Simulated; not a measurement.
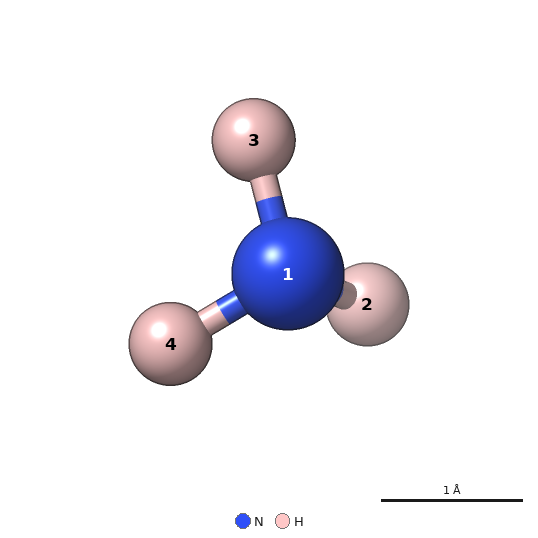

Source: calculation with the program.

Orthographic view. Atoms fade into the background with distance from the viewer. Geometry: a fixed input geometry, not necessarily a minimum.

Give the geometry as a Z-matrix, atoms in numerical order, with these reference atoms: 2 to 1; 3 to 1, 2; 4 to 1, 3, 2.

```
N  
H    1   1.023
H    1   0.995   2   103.2
H    1   0.979   3   105.6   2  -113.0
```
